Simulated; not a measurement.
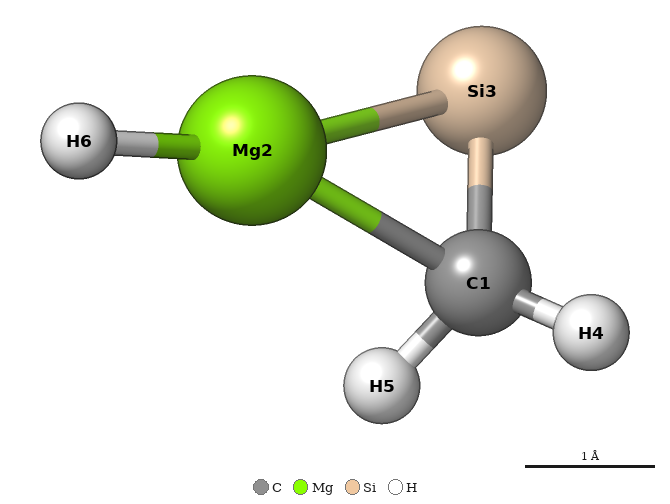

The view is orthographic, and the bar gives the scale. State: neutral, doublet. Computed geometry: PBE0-D4/def2-TZVP optimisation. No frequency run is at hand to confirm it as a minimum.

Reconstruct the coordinates (Å) as seen: x to the right, y up, z towards the viewer, origin at the mean of the atomic positions.

```xyz
6
CH3MgSi
C    0.79  -0.41  -0.38
Mg  -0.98   0.62   0.54
Si   0.81   1.09  -1.37
H    1.66  -0.79   0.14
H    0.04  -1.21  -0.49
H   -2.32   0.70   1.57
```

The PBE0-D4/def2-TZVP run behind this (6 atoms in its input) took 25 s of wall time on 2 threads of Arm Neoverse V1. The host was shared, so the time is rough. The program was a development build.
